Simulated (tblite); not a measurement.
BAsH6: polarizability calculation

The run: polarizability calculation of BAsH6 (B(AsH3)H3). Method and program: GFN1-xTB, R-SCC (tblite 0.8.0).

The geometry comes from this level: GFN2-xTB.

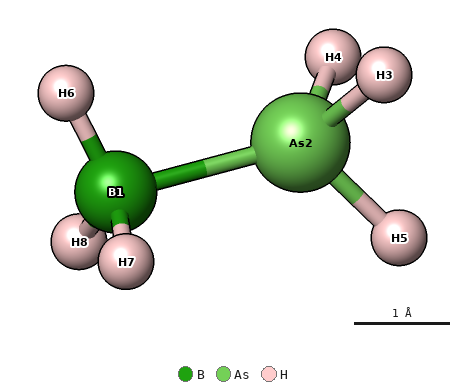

The input geometry (ball-and-stick view, seen at a tilt; atoms are numbered from 1 in the order of the input).

Input file (xtb_job.py)
```python
import json
import numpy as np
from tblite.interface import Calculator
from tblite.library import ffi
from tblite.interface import symbols_to_numbers

symbols = list(map(str, np.loadtxt("geom.xyz", skiprows=2, usecols=0, dtype=str, ndmin=1)))
numbers = np.array(symbols_to_numbers(symbols))
positions = np.loadtxt("geom.xyz", skiprows=2, usecols=(1, 2, 3), ndmin=2) / 0.52917721

def dipole(field):
    xtb = Calculator("GFN1-xTB", numbers, positions, charge=0, uhf=0)
    xtb.set("verbosity", 0)
    xtb.set("accuracy", 0.01)
    xtb.add("electric-field", ffi.new("double[3]", list(field)))
    return xtb.singlepoint()

F = 0.001  # field step, atomic units
result = dipole([0.0, 0.0, 0.0])
alpha = np.array([(dipole(F * v).get('dipole') - dipole(-F * v).get('dipole')) / (2 * F) for v in np.eye(3)])
print(f"E = {result.get('energy'):.8f} Eh")
print("polarizability tensor (bohr^3)")
for row in alpha:
    print("".join(f"{v:12.4f}" for v in row))
w = np.linalg.eigvalsh((alpha + alpha.T) / 2)
print("principal values", np.round(w, 3), " isotropic %.3f" % w.mean())
out = {k: np.asarray(result.get(k)).tolist() for k in ("energy", "gradient", "charges", "dipole", "orbital-energies", "orbital-occupations")}
out.update(symbols=symbols, positions=(positions * 0.529177210903).tolist(), alpha=alpha.tolist())
json.dump(out, open("results.json", "w"))
```

File geom.xyz
```
8
B(AsH3)H3
B     -0.003620     0.010920    -1.223260
As     0.002220    -0.004940     0.837070
H      0.728520     1.008170     1.644960
H      0.529440    -1.151620     1.621530
H     -1.241990     0.099080     1.644020
H      1.147680    -0.073010    -1.512970
H     -0.506800     1.053740    -1.498970
H     -0.655450    -0.942340    -1.512390
```

Run on 1 thread of Intel Xeon @ 2.70GHz, 189 GiB of memory available, shared host.

Run as:
```bash
python xtb_job.py
```

The program's output
```
E = -6.95672017 Eh
polarizability tensor (bohr^3)
     42.8135      0.0054      0.0010
      0.0054     42.7984     -0.0859
      0.0010     -0.0859     56.6396
principal values [42.796 42.815 56.64 ]  isotropic 47.417
```

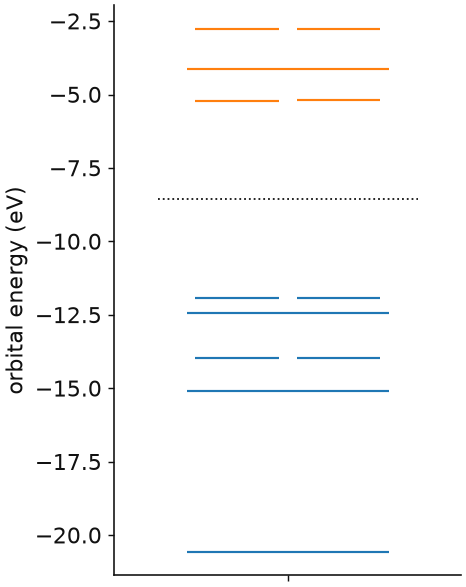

Orbital energies near the frontier; the dotted line parts filled from empty levels, and levels within 0.02 eV of each other stand side by side. Highest filled −11.93 eV, lowest empty −5.21 eV, 6.72 eV apart.

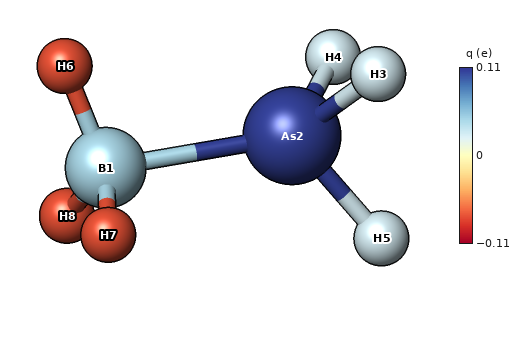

Mulliken charges, as the colour of each atom (ball-and-stick view, seen at a tilt; atoms are numbered from 1 in the order of the input). By element: B +0.04, As +0.11 and H −0.08 to +0.03 e.

Results in brief

- outcome: converged
- total energy: −6.956720 hartree
- basis functions: 25
- largest force: 0.841 eV/Å
- HOMO: −11.93 eV
- LUMO: −5.21 eV
- dipole moment: 3.77 D
- peak memory: 0.068 GiB

Run time: the tblite run behind this (8 atoms in its input) needed 0.24 s on one thread of Intel Xeon at 2.7 GHz. The machine was shared with other jobs, which can slow a run.
